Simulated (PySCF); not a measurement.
# Run report: C₈H₂₁GaS, geometry relaxation

The run: geometry relaxation of C₈H₂₁GaS (Ga(SMe2)Et3). Method and program: PBE0-D3(BJ)/def2-SVP geometry optimisation, gas phase (PySCF 2.14.0).

It belongs to a series of runs on one base structure; here: donor: NH3 to SMe2.

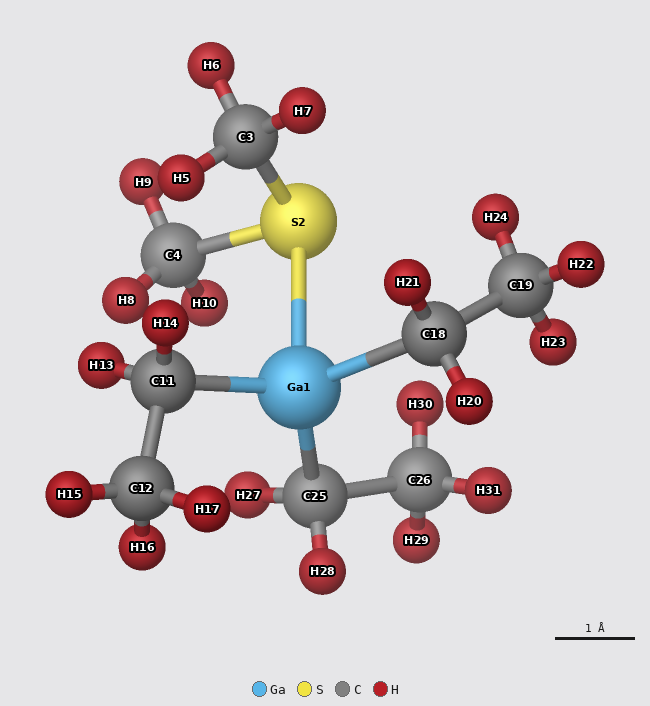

The structure as given in the input (ball-and-stick view, seen at a tilt; atoms are numbered from 1 in the order of the input). Sticks mark near contacts.

### Input
```
{"job": {"xc": "PBE0", "basis": "def2-SVP", "d3": "d3bj", "grid": 1, "maxiter": 40, "shake": 0.03, "kind": "geom"}, "charge": 0, "multiplicity": 1}
Ga     0.035090     0.024000    -0.600570
S     -0.125210    -0.049890     2.034800
C      1.211240     1.102420     2.278440
C      0.871930    -1.603980     2.205980
H      2.057990     0.879630     1.561030
H      1.614510     1.020220     3.318810
H      0.914320     2.105780     2.146040
H      1.544710    -1.706060     1.398720
H      1.252960    -1.619240     3.245480
H      0.017990    -2.404210     2.185470
C      1.987650    -0.006770    -0.996970
C      2.190800    -0.355150    -2.486800
H      2.494240    -0.704250    -0.463510
H      2.452760     0.979670    -0.830640
H      3.210890    -0.432710    -2.799620
H      1.719340    -1.286850    -2.692360
H      1.679910     0.416660    -3.139640
C     -0.890390     2.005660    -0.746370
C     -2.061730     2.232540     0.167610
H     -1.258250     2.170290    -1.786550
H     -0.135210     2.745920    -0.607170
H     -2.421380     3.205110    -0.008490
H     -2.840870     1.587730    -0.103510
H     -1.787650     2.156370     1.190410
C     -1.045850    -1.674310    -0.944830
C     -2.533680    -1.590720    -0.351900
H     -0.548670    -2.556380    -0.518230
H     -1.155870    -1.783810    -2.003040
H     -2.995910    -2.607990    -0.532080
H     -2.490830    -1.396980     0.678930
H     -3.126250    -0.863440    -0.805980
```

The first line tells a small driver script what to run in PySCF; the rest is the geometry in Å.

Hardware: 2 CPU threads, shared host.

Launched with:
```bash
OMP_NUM_THREADS=2 python <driver script> task.json out
```

### What the program printed
```
step   0  E = -2639.13867928  max force = 0.078012
step   1  E = -2639.18204663  max force = 0.017653
step   2  E = -2639.18563734  max force = 0.004545
step   3  E = -2639.18636636  max force = 0.002284
step   4  E = -2639.18657264  max force = 0.001633
step   5  E = -2639.18670468  max force = 0.001181
step   6  E = -2639.18673935  max force = 0.000882
step   7  E = -2639.18675953  max force = 0.000736
step   8  E = -2639.18677360  max force = 0.000574
step   9  E = -2639.18678329  max force = 0.000875
step  10  E = -2639.18678554  max force = 0.000690
step  11  E = -2639.18678884  max force = 0.000378
optimisation converged
```

### Trajectory as extended XYZ (Å, eV, eV/Å), 3 of the 12 frames kept, from step=0 to step=11
```
31
Properties=species:S:1:pos:R:3:forces:R:3 step=0 energy=-71814.62136
Ga    0.0351    0.0240   -0.6006   -1.2095   1.1858  -0.1997
S    -0.1252   -0.0499    2.0348    0.5706  -0.6799  -0.4852
C     1.2112    1.1024    2.2784    2.1818  -1.3311   0.5025
C     0.8719   -1.6040    2.2060   -4.0115  -0.5089   1.8464
H     2.0580    0.8796    1.5610   -0.7955   0.2524   0.5928
H     1.6145    1.0202    3.3188   -0.2591  -0.0440  -0.4889
H     0.9143    2.1058    2.1460   -0.7756   1.5168  -0.3999
H     1.5447   -1.7061    1.3987    1.1977  -0.2450  -0.9578
H     1.2530   -1.6192    3.2455    0.4134  -0.0382  -0.5272
H     0.0180   -2.4042    2.1855    1.6988   1.0592  -0.2233
C     1.9876   -0.0068   -0.9970   -1.3200   2.4738  -2.4883
C     2.1908   -0.3552   -2.4868   -1.5258   1.8038   0.3068
H     2.4942   -0.7043   -0.4635    1.9251  -2.5057   2.2559
H     2.4528    0.9797   -0.8306   -0.0469  -0.0305   0.2820
H     3.2109   -0.4327   -2.7996    1.1704   0.0472  -0.2108
H     1.7193   -1.2869   -2.6924   -0.5741  -1.2594  -0.4657
H     1.6799    0.4167   -3.1396    0.5041  -0.6491   0.3929
C    -0.8904    2.0057   -0.7464   -0.0067  -2.3897  -0.9342
C    -2.0617    2.2325    0.1676    1.5712   0.0915  -0.8230
H    -1.2583    2.1703   -1.7866    0.3235  -0.2847   0.1762
H    -0.1352    2.7459   -0.6072    1.0780   0.8282   0.2736
H    -2.4214    3.2051   -0.0085   -0.8206   1.9146  -0.0043
H    -2.8409    1.5877   -0.1035   -1.5767  -1.4553  -0.0205
H    -1.7876    2.1564    1.1904    0.0537  -0.3030   1.4888
C    -1.0458   -1.6743   -0.9448   -1.4605   1.3971   1.7529
C    -2.5337   -1.5907   -0.3519    2.6239  -3.2105  -1.5235
H    -0.5487   -2.5564   -0.5182    0.1182  -0.0939  -0.1476
H    -1.1559   -1.7838   -2.0030    0.1931  -0.3431  -1.2009
H    -2.9959   -2.6080   -0.5321    0.0295   0.9209   0.3507
H    -2.4908   -1.3970    0.6789   -0.1181   0.2680   1.9815
H    -3.1263   -0.8634   -0.8060   -1.1523   1.6126  -1.1022
31
Properties=species:S:1:pos:R:3:forces:R:3 step=6 energy=-71815.92914
Ga   -0.0414    0.1115   -0.6285    0.0029  -0.0241  -0.0353
S    -0.0203   -0.0425    1.9273   -0.0112   0.0230   0.0381
C     1.2798    1.1403    2.3291    0.0137  -0.0158  -0.0034
C     0.8255   -1.6060    2.2185   -0.0027  -0.0127  -0.0131
H     2.1645    0.9768    1.6983   -0.0012  -0.0006   0.0042
H     1.5429    1.0677    3.3938   -0.0018   0.0031  -0.0017
H     0.8706    2.1385    2.1242   -0.0060   0.0080  -0.0082
H     1.6805   -1.7257    1.5387    0.0068   0.0074   0.0031
H     1.1537   -1.6668    3.2656   -0.0106  -0.0060   0.0017
H     0.0932   -2.4007    2.0218    0.0072   0.0056  -0.0040
C     1.9200   -0.0286   -1.0323   -0.0016   0.0454  -0.0160
C     2.1749   -0.3724   -2.5001   -0.0145   0.0080  -0.0018
H     2.3914   -0.7958   -0.3930    0.0132  -0.0317   0.0202
H     2.4210    0.9238   -0.7831    0.0006  -0.0049   0.0024
H     3.2485   -0.4575   -2.7426    0.0071   0.0008   0.0002
H     1.7064   -1.3300   -2.7813   -0.0025  -0.0084  -0.0021
H     1.7577    0.3926   -3.1768    0.0018  -0.0028   0.0020
C    -0.8744    1.9249   -0.7744    0.0011  -0.0081  -0.0125
C    -2.0681    2.2107    0.1316    0.0137  -0.0092   0.0003
H    -1.1758    2.0406   -1.8321   -0.0001   0.0045   0.0041
H    -0.0848    2.6822   -0.6217    0.0041   0.0044   0.0166
H    -2.4790    3.2250   -0.0102   -0.0126   0.0186  -0.0030
H    -2.8922    1.5013   -0.0424   -0.0097  -0.0055  -0.0016
H    -1.8092    2.1205    1.2007   -0.0012   0.0027   0.0052
C    -1.1047   -1.5512   -0.9546    0.0075  -0.0159   0.0040
C    -2.5073   -1.5955   -0.3563    0.0207  -0.0024  -0.0097
H    -0.5067   -2.4116   -0.6014   -0.0029   0.0041   0.0034
H    -1.1594   -1.6855   -2.0505   -0.0080   0.0047  -0.0035
H    -3.0215   -2.5562   -0.5352   -0.0036   0.0039   0.0009
H    -2.4969   -1.4360    0.7356   -0.0022  -0.0059   0.0143
H    -3.1503   -0.8053   -0.7752   -0.0080   0.0098  -0.0047
31
Properties=species:S:1:pos:R:3:forces:R:3 step=11 energy=-71815.93049
Ga   -0.0329    0.1135   -0.6342   -0.0029   0.0063   0.0194
S    -0.0414   -0.0428    1.9311    0.0027   0.0007  -0.0146
C     1.2736    1.1182    2.3470   -0.0068  -0.0003   0.0024
C     0.7793   -1.6209    2.2161    0.0126  -0.0044   0.0024
H     2.1730    0.9164    1.7489    0.0001   0.0004   0.0006
H     1.5015    1.0698    3.4210    0.0021  -0.0026   0.0000
H     0.8959    2.1199    2.1009   -0.0004   0.0009   0.0030
H     1.6953   -1.6996    1.6140   -0.0050  -0.0004  -0.0045
H     1.0083   -1.7448    3.2838   -0.0039   0.0025  -0.0001
H     0.0745   -2.4025    1.9022   -0.0035   0.0001   0.0056
C     1.9310   -0.0366   -1.0192   -0.0019  -0.0129   0.0008
C     2.1921   -0.3521   -2.4924    0.0066   0.0037  -0.0029
H     2.3841   -0.8272   -0.3932    0.0012   0.0011  -0.0028
H     2.4430    0.9022   -0.7433   -0.0025   0.0023   0.0001
H     3.2668   -0.4402   -2.7306    0.0002  -0.0004   0.0022
H     1.7189   -1.3010   -2.7953   -0.0022  -0.0001  -0.0008
H     1.7848    0.4291   -3.1562   -0.0002  -0.0004   0.0010
C    -0.8375    1.9417   -0.7607    0.0051   0.0051  -0.0115
C    -2.0838    2.2143    0.0757   -0.0040  -0.0082   0.0060
H    -1.0639    2.1114   -1.8297    0.0047  -0.0021  -0.0006
H    -0.0476    2.6765   -0.5210   -0.0009   0.0014   0.0025
H    -2.4706    3.2401   -0.0551    0.0004   0.0029   0.0013
H    -2.9058    1.5261   -0.1774   -0.0004   0.0028  -0.0060
H    -1.8963    2.0808    1.1552    0.0009  -0.0010  -0.0013
C    -1.1079   -1.5395   -0.9723    0.0055   0.0020  -0.0005
C    -2.4908   -1.5969   -0.3314   -0.0072  -0.0037   0.0060
H    -0.5018   -2.4099   -0.6606    0.0008  -0.0003  -0.0033
H    -1.1980   -1.6430   -2.0692   -0.0059   0.0048  -0.0004
H    -3.0232   -2.5419   -0.5386    0.0033  -0.0005   0.0003
H    -2.4440   -1.4917    0.7666    0.0012   0.0009  -0.0009
H    -3.1382   -0.7803   -0.6888    0.0005  -0.0007  -0.0033
```

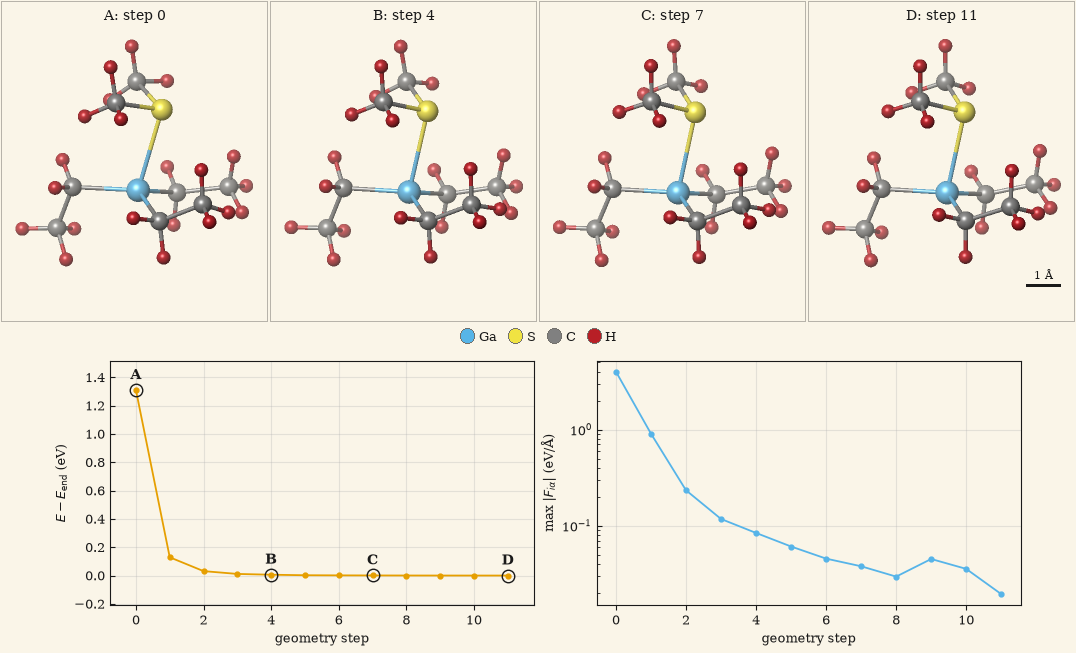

Frames of the relaxation (ball-and-stick view, seen at a tilt) above the curves, on which the letters mark them (steps are counted from 0).

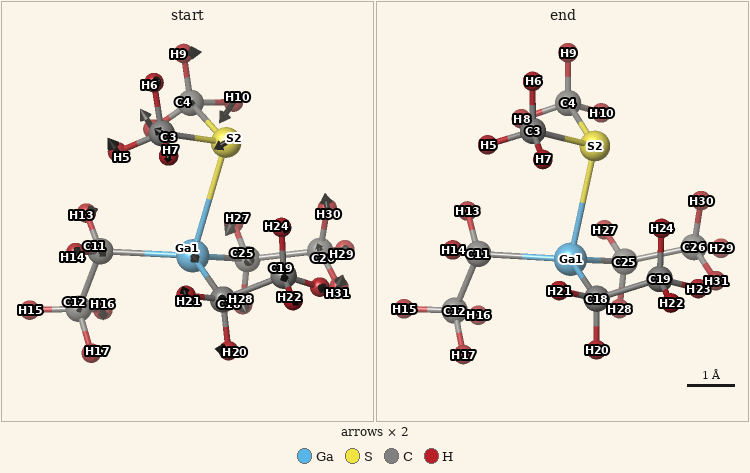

Before (left) and after (right) the relaxation, at one scale (ball-and-stick view, seen at a tilt). The black arrows give the displacements, magnified 2 times. The energy falls by 1.309 eV in 11 geometry steps. Largest force component: 4 eV/Å at the start, 0.019 eV/Å at the end. H10 moves most after the best rigid fit: 0.29 Å. By element the largest moves are H 0.29 Å, S 0.15 Å, C 0.14 Å, Ga 0.12 Å. Distances before and after: Ga1–C18 2.192 → 2.001 Å, C11–H13 1.014 → 1.106 Å, C25–C26 1.604 → 1.525 Å, C4–H10 1.170 → 1.098 Å. Among the angles that change: H8–C4–H9 119.8° → 110.5°, H23–C19–H24 113.4° → 106.0°, Ga1–S2–C4 94.8° → 102.1°. (Atoms are counted from 1 in the order of the input.)

### Results in brief

```json
{"quantity": "outcome", "value": "converged"}
{"quantity": "total energy", "value": "−2639.186789 hartree"}
{"quantity": "dipole moment", "value": "3.78 D"}
{"quantity": "point group", "value": "C1"}
{"quantity": "wall time", "value": "4 min (CPU time 9.5 min)"}
{"quantity": "peak memory", "value": "2.1 GiB"}
```

Hardware used: 2 threads of Intel Xeon 6975P-C. The machine was shared with other jobs.
